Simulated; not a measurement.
# Simulated STM of Ru(0001)-c(4x2)-Co, fcc site, part 2 of 3

Wanted: filled- and empty-state images of Ru(0001)-c(4x2)-Co, fcc site.

Plane-wave DFT, PBE, built-in PAW (the session's first sound run).

So far, work function, upper face (eV): step 2 (relaxing the slab) 3.86.

### 3. Band densities for the images

This step: plane-wave DFT, PBE, built-in PAW; Tersoff-Hamann images.

In the Tersoff-Hamann model the current follows the density of the states between the Fermi level and the bias, at the tip's place. That density is a faint tail, so the mesh is dense, empty bands are added and converged tightly, and narrow windows give the spectrum.

Contents of input.yaml:

```yaml
crystal:
  lattice:
    - [5.4, 0.0, 0.0]
    - [0.0, 4.6765371804, 0.0]
    - [0.0, 0.0, 25.7096140864]
  atoms:
    - { symbol: Ru, position: [0.0, 0.33333333, 0.33061562] }
    - { symbol: Ru, position: [0.25, 0.83333333, 0.33061562] }
    - { symbol: Ru, position: [0.5, 0.33333333, 0.33061562] }
    - { symbol: Ru, position: [0.75, 0.83333333, 0.33061562] }
    - { symbol: Ru, position: [0.0, 0.0, 0.4137907307] }
    - { symbol: Ru, position: [0.25, 0.5, 0.4137907307] }
    - { symbol: Ru, position: [0.5, 0.0, 0.4137907307] }
    - { symbol: Ru, position: [0.75, 0.5, 0.4137907307] }
    - { symbol: Ru, position: [0.0004898965, 0.3331864299, 0.4981008159] }
    - { symbol: Ru, position: [0.25, 0.8356577566, 0.4969491571] }
    - { symbol: Ru, position: [0.4995101035, 0.3331864299, 0.4981008159] }
    - { symbol: Ru, position: [0.75, 0.8297070508, 0.4961681881] }
    - { symbol: Ru, position: [-0.0106742206, -0.0065347308, 0.5797065503] }
    - { symbol: Ru, position: [0.25, 0.5139846996, 0.5815394929] }
    - { symbol: Ru, position: [0.5106742206, -0.0065347308, 0.5797065503] }
    - { symbol: Ru, position: [0.75, 0.5028881342, 0.5790492707] }
    - { symbol: Co, position: [0.25, 0.149837276, 0.6488964534], spin: 2.0 }
magnetization:
  spin_polarized: true
kpoints:
  mp_grid: { grid: [12, 14, 1] }
hamiltonian:
  xc: pbe
scf:
  occupations: { method: fermi_dirac, width: 0.05 }
  convergence: { dr2_threshold: 1.0e-09 }
  n_extra_bands: 33
efield:
  axis: 3
  dipole_correction: true
  ramp_position: 0.97
  ramp_width: 0.06
output:
  band_densities:
    - { e_range: [-0.2, 0] }
    - { e_range: [-0.7, 0] }
    - { e_range: [-1.5, 0] }
    - { e_range: [0, 0.2] }
    - { e_range: [0, 0.7] }
    - { e_range: [0, 1.5] }
    - { e_range: [-2.0, -1.8] }
    - { e_range: [-1.8, -1.6] }
    - { e_range: [-1.6, -1.4] }
    - { e_range: [-1.4, -1.2] }
    - { e_range: [-1.2, -1.0] }
    - { e_range: [-1.0, -0.8] }
    - { e_range: [-0.8, -0.6] }
    - { e_range: [-0.6, -0.4] }
    - { e_range: [-0.4, -0.2] }
    - { e_range: [0.2, 0.4] }
    - { e_range: [0.4, 0.6] }
    - { e_range: [0.6, 0.8] }
    - { e_range: [0.8, 1.0] }
    - { e_range: [1.0, 1.2] }
    - { e_range: [1.2, 1.4] }
    - { e_range: [1.4, 1.6] }
    - { e_range: [1.6, 1.8] }
    - { e_range: [1.8, 2.0] }
  band_residual_tolerance: 0.0001
  dos: { projected: true, e_range: [-5, 4] }
  write_potential: true
  write_density: true
  volumetric_format: npy
```

Command:

```console
dft run input.yaml --threads 4 --pin off --max-ram 12288MiB --backend cpu --events-out ev --progress --plain --runs-dir out
```

Numbers of over 12 decimals in the logs are rounded to 6 here.

The log of the run:

```text
[...]
Crystal: 17 atoms, lattice volume = 649.253 Å³
Basis set: ecut = 420 eV, 12605 PW (Γ)
Bands: 170, of which v1, the nominal top of the filled ones, is band 137 counted from 1 (136 counted from 0)
Symmetry: 2 space group operations
k-points: 56 of 168 (time reversal used)
[...]
Starting moments: Σ|m| = 2 μB on 1 of 17 sites
[...]
SCF iter   1: F=—  HF=-99185.143923 eV  |F-HF|=—  |Δ(HF+E_count)|=         —  Δρ=3.52e-2 (↑3.52e-2 ↓3.50e-2)  dr2=4.50e1  dr2_m=2.03e-1  M=2.163 μB ∫|m|=2.573 μB  β_m=1.00  ethr=3.10e-3  p=0.000 e·Å  D=2.39e-7 V/Å  ΔV_dip=-0.00 eV  dr2_dipole=7.71e-1  V_vac-E_F(+/−)=5.93/5.93 eV  ⟨swp⟩=7.8  Hψ=77069  notcnv=0  defer=396
[...]
SCF iter  19: F=-99175.564701 eV  HF=-99175.564701 eV  |F-HF|=1.12e-9  |Δ(HF+E_count)|=  4.07e-10  Δρ=2.41e-7 (↑9.68e-8 ↓2.41e-7)  dr2=6.80e-10  dr2_m=6.58e-11  M=2.167 μB ∫|m|=2.968 μB  ethr=1.00e-12  p=0.171 e·Å  D=4.76e-2 V/Å  ΔV_dip=-1.22 eV  dr2_dipole=8.59e-11  V_vac-E_F(+/−)=3.85/5.08 eV  ⟨swp⟩=15.3  Hψ=75124  notcnv=0
SCF 1 converged in 19 iterations: F = -99175.564701 eV  dr2 = 6.80e-10
[...]
solved again in the potential of the output density, not every published eigenvalue holds within its bar: in spin ↑, 224 eigenvalues moved, the lowest at band 0; the one that moved furthest (k=0, band 0), published at -90.665 eV, moved by 0.00022 eV, against a bar of 0.00014 eV; in spin ↓, 224 eigenvalues moved, the lowest at band 0; the one that moved furthest (k=0, band 0), published at -88.545 eV, moved by 0.00021 [...]
[...]
NSCF: frozen V_eff on 56 k-points
efield: sawtooth ramp at fractional position 0.9700 (kept from the solve that this one continues, or follows in the run), width 0.0600; the density the first Hamiltonian is built on has a dipole p = 0.171 e·Å; the dipole correction subtracts the counter field D = 4.76e-2 V/Å, which shifts the + side's vacuum level by -1.22 eV against the − side's; the planar-averaged density in the ramp window peaks in size at 2.7e-6 e/Å³
SCF converged after 19 iterations
Magnetization: 2.1672 μB (137.5836 up, 135.4164 down)
Absolute magnetization: 2.9689 μB (∫|ρ↑−ρ↓|, with the PAW one-centre terms)
[...]
Per-site moments (μB) at R_I (Å): [(0.023063, 1.091587), (-0.015417, 1.091587), (0.023063, 1.091587), (0.00446208, 1.091587), (0.013596, 1.086857), (-0.00820577, 1.091587), (0.013596, 1.086857), (-0.00150029, 1.080631), (-0.022673, 1.074931), (-0.039348, 1.090132), (-0.022673, 1.074931), (-0.043562, 1.080631), (0.138690, 0.983145), (0.128404, 1.001865), (0.138690, 0.983145), (-0.109307, 1.074931), (1.822991, 0.983145)]
Free energy (F): -99175.564701 eV
[...]
Internal energy: -99175.387259 eV  (E = F + TS)
E sigma→0 (E₀):  -99175.475980 eV
Entropy (-TS):   -0.177443 eV (-10.438 meV/atom)
Fermi energy:    5.353842 eV
Dipole field:    D = 0.047578 V/Å  (p = 0.170710 e·Å, saw-weighted, corrected)
Work function:   Φ+ = 3.8536 eV   Φ− = 5.0769 eV
[...]
--- Band table (eV; the first three rows and the last of 112) ---
  k-point 0 ↑: bands = [... 133 lower, 5.3051, 5.3387, 5.4870, 5.4882, 5.5076, 5.5263, 5.5992, 5.6799, ... 29 higher]
  k-point 1 ↑: bands = [... 133 lower, 5.3654, 5.3714, 5.4529, 5.4816, 5.5058, 5.5253, 5.6220, 5.6800, ... 29 higher]
  k-point 2 ↑: bands = [... 133 lower, 5.2125, 5.2615, 5.4406, 5.4805, 5.5859, 5.5901, 5.6406, 5.7107, ... 29 higher]
  k-point 55 ↓: bands = [... 133 lower, 5.1748, 5.2483, 5.2507, 5.3215, 5.4272, 5.4282, 5.6267, 5.7681, ... 29 higher]
--- Band densities, each state counted as filled ---
  window                                       electrons  max residual (eV)  cut levels
  e_range: [-0.2, 0]                 1.648810 + 2.261905             3.0e-6           0
  e_range: [-0.7, 0]                 6.630952 + 7.392857             3.0e-6           0
  e_range: [-1.5, 0]               15.601190 + 16.077381             3.0e-6           0
  e_range: [0, 0.2]                  2.375000 + 2.404762             7.1e-6           0
  e_range: [0, 0.7]                  6.916667 + 8.107143             4.6e-5           0
  e_range: [0, 1.5]                17.750000 + 19.250000             4.5e-5           0
  e_range: [-2, -1.8]                3.000000 + 2.886905             2.1e-6           0
  e_range: [-1.8, -1.6]              2.898810 + 2.797619             2.0e-6           0
  e_range: [-1.6, -1.4]              2.946429 + 2.446429             2.1e-6           0
  e_range: [-1.4, -1.2]              2.845238 + 2.434524             1.7e-6           0
  e_range: [-1.2, -1]                2.232143 + 1.857143             1.7e-6           0
  e_range: [-1, -0.8]                1.595238 + 2.136905             1.6e-6           0
  e_range: [-0.8, -0.6]              1.690476 + 2.011905             1.6e-6           0
  e_range: [-0.6, -0.4]              2.029762 + 2.071429             1.5e-6           0
  e_range: [-0.4, -0.2]              1.934524 + 1.988095             1.7e-6           0
  e_range: [0.2, 0.4]                1.690476 + 2.488095             1.0e-5           0
  e_range: [0.4, 0.6]                1.851190 + 2.178571             4.5e-5           0
  e_range: [0.6, 0.8]                2.059524 + 2.089286             4.6e-5           0
  e_range: [0.8, 1]                  2.988095 + 2.839286             4.5e-5           0
  e_range: [1, 1.2]                  2.309524 + 2.660714             4.2e-5           0
  e_range: [1.2, 1.4]                2.839286 + 2.863095             3.9e-5           0
  e_range: [1.4, 1.6]                2.886905 + 3.065476             1.4e-5           0
  e_range: [1.6, 1.8]                1.744048 + 1.898810             5.2e-6           0
  e_range: [1.8, 2]                  0.750000 + 0.738095             5.4e-6           0
```

The job ended after 31 min (4 threads of Arm Neoverse V2, shared host; peak memory 11 GiB).

The column dr2 measures how far the density is from self-consistency, as an energy; F and HF (Harris–Foulkes) agree once it is small.

Numbers from this step:

| Property | Result |
| --- | --- |
| energy at zero smearing | -99175.4760 eV |
| total moment | 2.167 μB |
| work function, upper face | 3.854 eV |
| dipole along the normal | 0.1707 e·Å |
| decay constant at -0.2 V | 1.131 Å⁻¹ |
| decay constant at -0.7 V | 1.156 Å⁻¹ |
| decay constant at -1.5 V | 1.165 Å⁻¹ |
| decay constant at +0.2 V | 1.092 Å⁻¹ |
| decay constant at +0.7 V | 1.019 Å⁻¹ |
| decay constant at +1.5 V | 0.9330 Å⁻¹ |
| step between the vacuum levels | -1.223 eV |

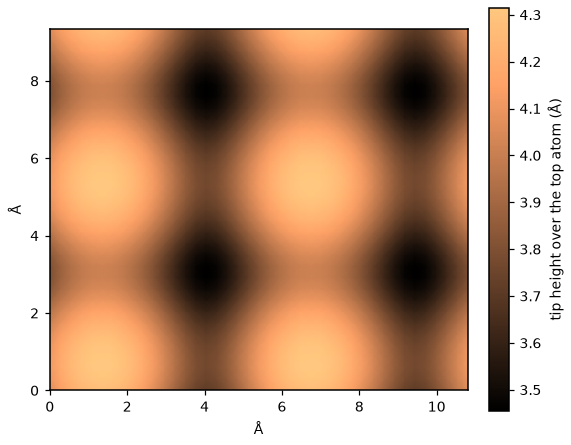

Tip height over the top atom over a1 and a2. Constant current at the density 8.253e-05 e/Å^3, sample bias +1.5 V. The cell is repeated, with its origin at the lower left corner.

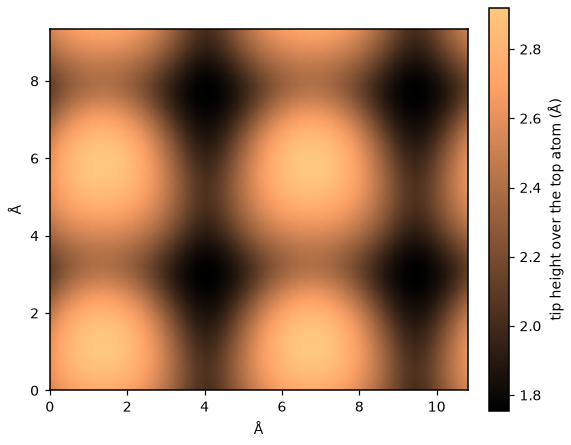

Tip height over the top atom over a1 and a2. Constant current at the density 5.615e-05 e/Å^3, sample bias -0.2 V. The cell is repeated, with its origin at the lower left corner.

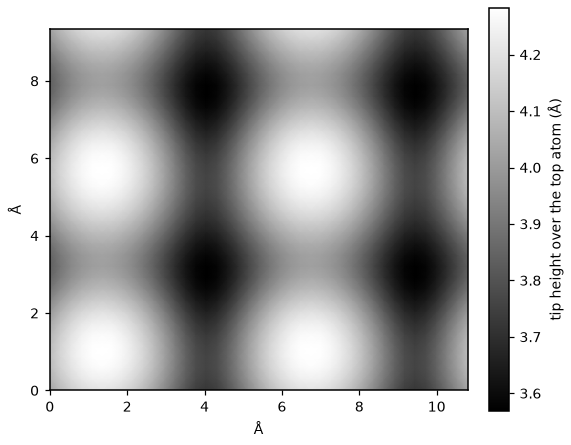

Tip height over the top atom over a1 and a2. Constant current at the density 1.648e-06 e/Å^3, sample bias -0.2 V, tip polarisation 0.4 along the up spin. The cell is repeated, with its origin at the lower left corner.

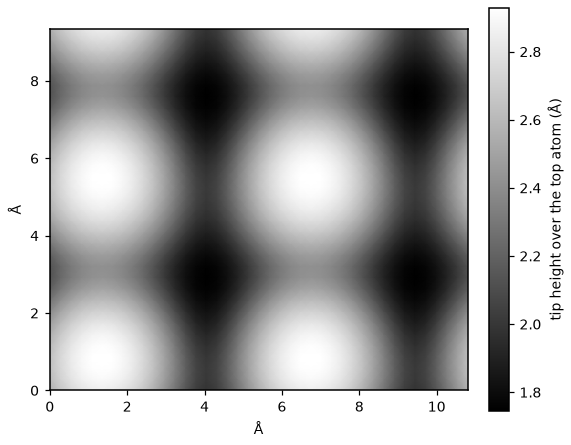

Tip height over the top atom over a1 and a2. Constant current at the density 1.966e-04 e/Å^3, sample bias -0.7 V, tip polarisation 0.4 along the up spin. The cell is repeated, with its origin at the lower left corner.

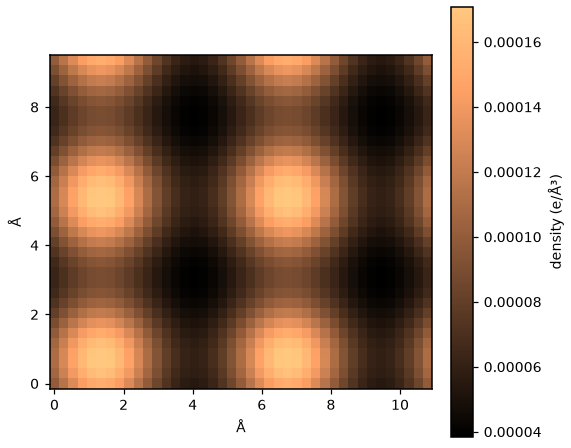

Density over a1 and a2. Constant height 4 Å over the top atom, sample bias +1.5 V, tip polarisation 0.4 along the up spin. The cell is repeated, with its origin at the lower left corner.

Local density of states 4 A over the top atom against energy, zero at the Fermi level; values in e/(Å³ eV):

```
energy (eV)  mean over the cell  over Co (atom 17)  over Ru (atom 13)
      -1.90              2.1e-6             4.7e-6             2.3e-6
      -1.70              2.7e-6             5.8e-6             3.0e-6
      -1.50              4.0e-6             8.5e-6             4.7e-6
      -1.30              5.4e-6             9.9e-6             6.3e-6
      -1.10              7.3e-6             1.4e-5             8.2e-6
      -0.90              1.2e-5             2.2e-5             1.3e-5
      -0.70              6.6e-6             1.3e-5             7.2e-6
      -0.50              9.7e-6             1.9e-5             1.1e-5
      -0.30              7.0e-6             1.3e-5             7.5e-6
      -0.10              9.2e-6             1.7e-5             9.4e-6
       0.10              1.3e-5             2.6e-5             1.5e-5
       0.30              2.6e-5             5.6e-5             3.1e-5
       0.50              3.9e-5             7.7e-5             4.4e-5
       0.70              3.4e-5             6.9e-5             3.9e-5
       0.90              4.4e-5             8.9e-5             4.9e-5
       1.10              7.9e-5             1.7e-4             9.3e-5
       1.30              1.1e-4             2.1e-4             1.3e-4
       1.50              1.9e-4             3.4e-4             2.0e-4
       1.70              2.3e-4             4.4e-4             2.6e-4
       1.90              1.5e-4             3.1e-4             1.8e-4
```

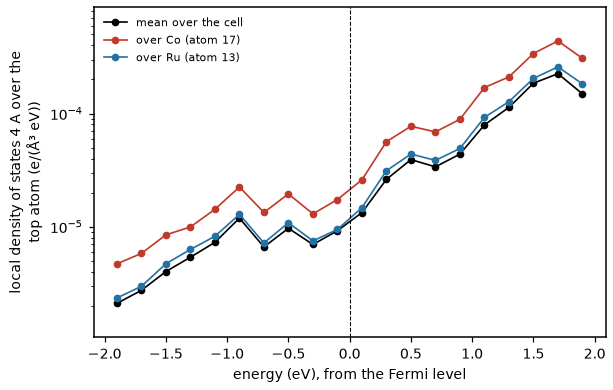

Local density of states 4 A over the top atom against energy.

Table of spin polarisation of the vacuum states at 4 A by energy, zero at the Fermi level:

```
energy (eV)  mean over the cell  over Co (atom 17)  over Ru (atom 13)
      -1.90               0.320              0.443              0.332
      -1.70               0.397              0.515              0.381
      -1.50               0.429              0.485              0.462
      -1.30               0.382              0.409              0.408
      -1.10               0.532              0.631              0.548
      -0.90               0.524              0.624              0.543
      -0.70               0.257              0.471              0.325
      -0.50               0.478              0.637              0.562
      -0.30               0.330              0.600              0.388
      -0.10              -0.263             -0.105             -0.188
       0.10             -0.0533             0.0338            -0.0385
       0.30              -0.218             -0.309             -0.263
       0.50              -0.120             -0.169             -0.132
       0.70             0.00595             0.0554             0.0106
       0.90               0.200              0.218              0.221
       1.10               0.180              0.240              0.217
       1.30               0.195              0.246              0.198
       1.50               0.192              0.248              0.203
       1.70               0.126              0.192              0.176
       1.90             -0.0703            0.00246            -0.0561
```

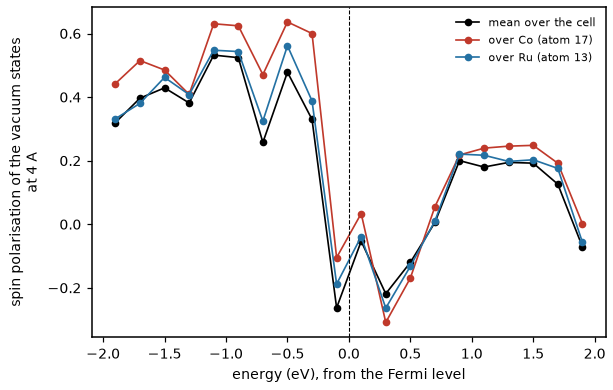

Spin polarisation of the vacuum states at 4 A against energy.

States from -0.2 to 0 eV. The planar mean of the window's density by height over the top atom:

```
height over the top atom (Å)  planar mean of the window's density (e/Å³)
                        1.50                                      5.8e-4
                        1.75                                      3.2e-4
                        2.00                                      1.8e-4
                        2.25                                      1.0e-4
                        2.50                                      5.6e-5
                        2.75                                      3.2e-5
                        3.00                                      1.8e-5
                        3.25                                      1.0e-5
                        3.50                                      5.7e-6
                        3.75                                      3.2e-6
                        4.00                                      1.8e-6
                        4.25                                      1.0e-6
                        4.50                                      6.0e-7
                        4.75                                      3.4e-7
                        5.00                                      1.9e-7
                        5.25                                      1.1e-7
                        5.50                                      6.4e-8
                        5.75                                      3.7e-8
                        6.00                                      2.2e-8
                        6.25                                      1.3e-8
                        6.50                                      7.3e-9
                        6.75                                      4.3e-9
                        7.00                                      2.5e-9
                        7.25                                      1.5e-9
```

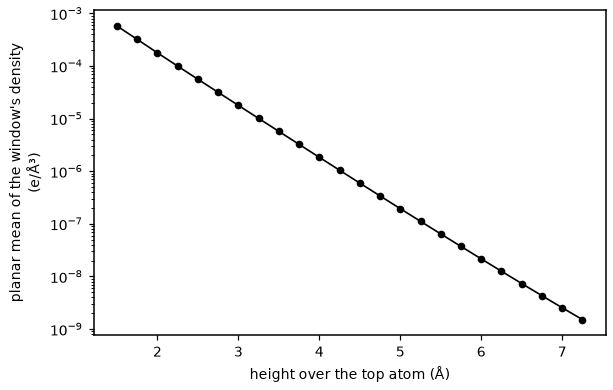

Planar mean of the window's density against height over the top atom.

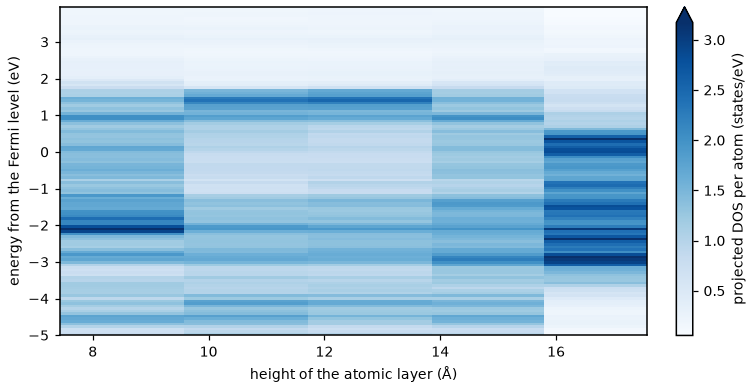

Projected DOS per atom over height of the atomic layer and energy from the Fermi level. Layers: Ru4 Ru4 Ru4 Ru4 Co from below.

Site moment by atom:

```
atom  site moment (μB)
 Ru1              0.02
 Ru2             -0.02
 Ru3              0.02
 Ru4              0.00
 Ru5              0.01
 Ru6             -0.01
 Ru7              0.01
 Ru8              0.00
 Ru9             -0.02
Ru10             -0.04
Ru11             -0.02
Ru12             -0.04
Ru13              0.14
Ru14              0.13
Ru15              0.14
Ru16             -0.11
Co17              1.82
```

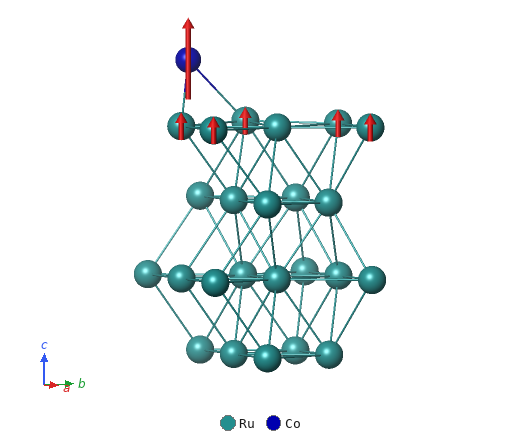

Site moment as arrows, the longest 1.82 μB. Up and down stand for the sign. Arrows give size and sign along the axis of quantisation, drawn up and down the page. Each arrow also spans its atom, so small moments look longer than they are. Some periodic images of atoms are drawn too.

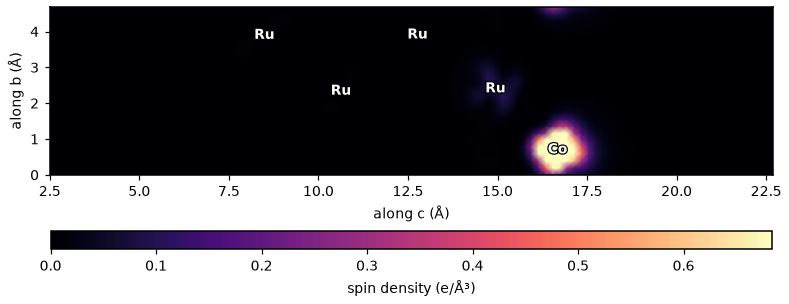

Spin density in the cb plane at fractional x = 0.250, with atoms of Ru and Co within 0.2 Å of it. The far vacuum is left out of the map.

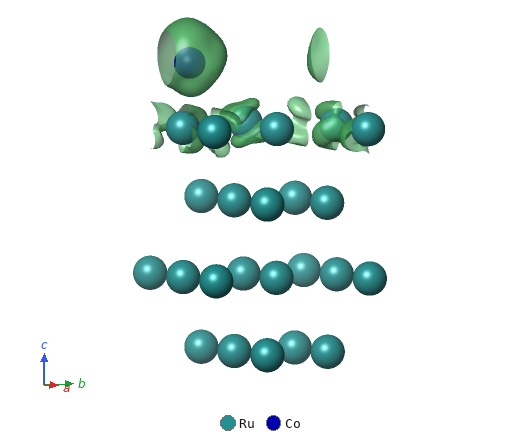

Surface of spin density = 0.04 e/Å³, which holds about 70 % of the integral of its size.

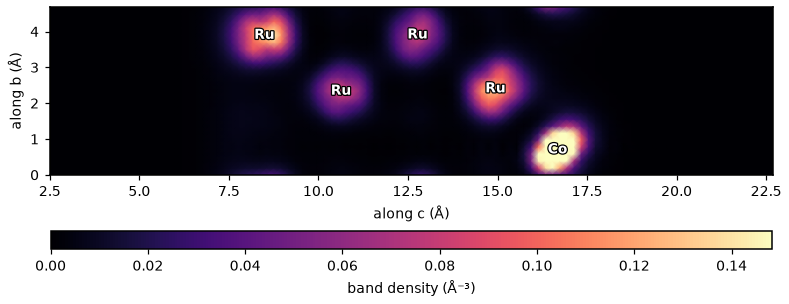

Band density in the cb plane at fractional x = 0.250, with atoms of Ru and Co within 0.2 Å of it. The far vacuum is left out of the map.

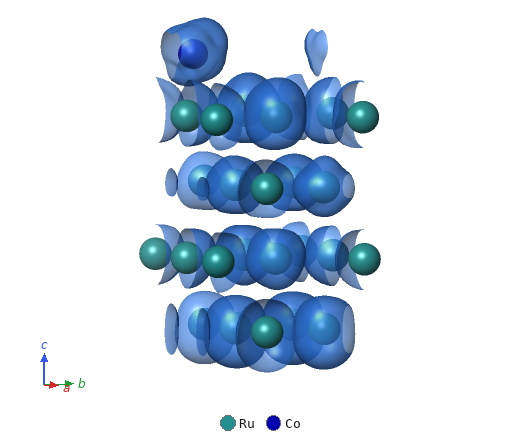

Surface of band density = 0.015 Å⁻³, which holds about 70 % of the integral of its size.

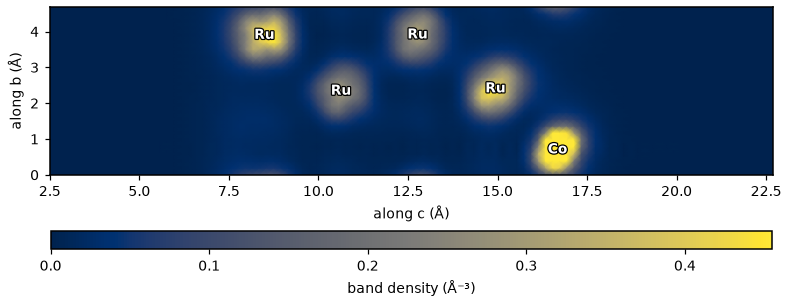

Band density in the cb plane at fractional x = 0.250, with atoms of Ru and Co within 0.2 Å of it. The far vacuum is left out of the map.

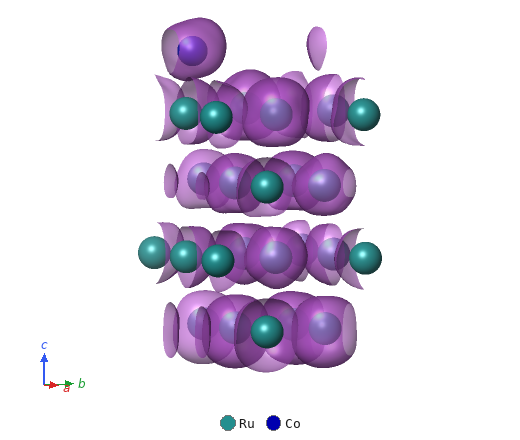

Surface of band density = 0.05 Å⁻³, which holds about 70 % of the integral of its size.

By hand: a state at energy E under a flat barrier decays with κ = 0.512 √(barrier in eV) Å⁻¹. For the window at +0.2 V the mean barrier is 3.85 − (+0.10) = 3.75 eV, so κ = 0.99 Å⁻¹ for states at the zone centre; the fit gives 1.09 Å⁻¹. It is larger, as for states with momentum along the surface, which decay faster.

Over the biases and setpoints the corrugation runs from 0.65 to 1.4 Å.

(Part 2 of 3 ends here.)

[Logs are printed without paths, hosts, clocks, repeated set-up lines and the standing remarks that a program may print on its own settings, such as how far it seeks lower states.]

[Hosts, paths, dates, database ids (printed as entryN), source tags and the programs' standing remarks are cut or masked in the printed files.]
